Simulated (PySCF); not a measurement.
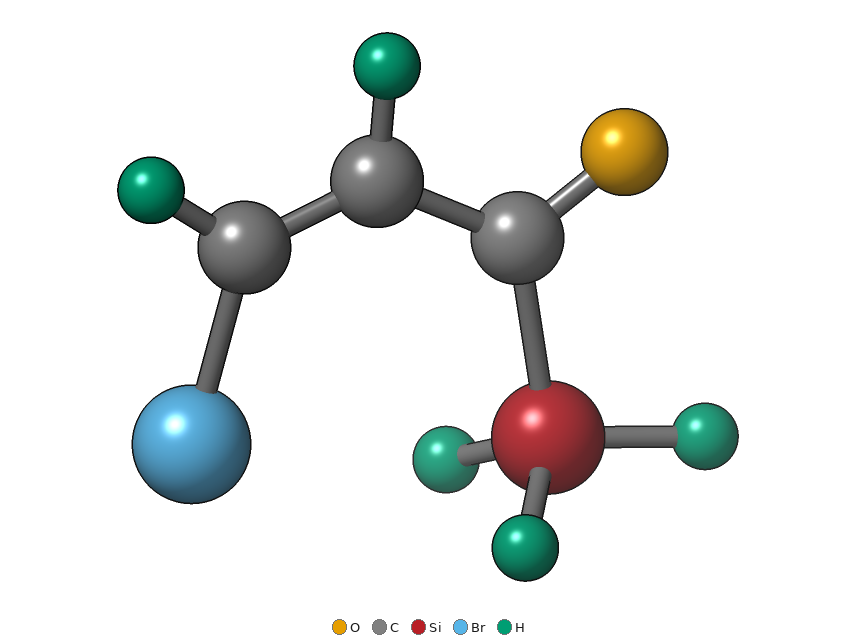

Computed geometry: GFN2-xTB optimisation. No frequency run is at hand to confirm it as a minimum. Properties computed with PBE0/def2-SVPD, gas phase (PySCF 2.14.0). Excitations: vertical, linear response.

Q: Give the lowest vertical singlet excitation at this level.

A: 2.90 eV.

Q: Give the LUMO energy (Kohn–Sham orbital) at this level.

A: −2.38 eV.

Q: Estimate the mean static polarisability.

A: 89.0 bohr³.

Q: What is the brightest of the 8 lowest singlets?

A: 4.99 eV.

The geometry is semi-empirical. Around Br, Si such bond lengths and angles can be off by a tenth of an ångström or more and by several degrees, and values that hang on the shape move with them.

Timing: the TDDFT PBE0/def2-SVPD run behind this (11 atoms in its input) took 62 s of wall time on one thread of Intel Xeon at 2.5 GHz, with a peak memory of 0.83 GiB. The host was shared, so the time is rough.
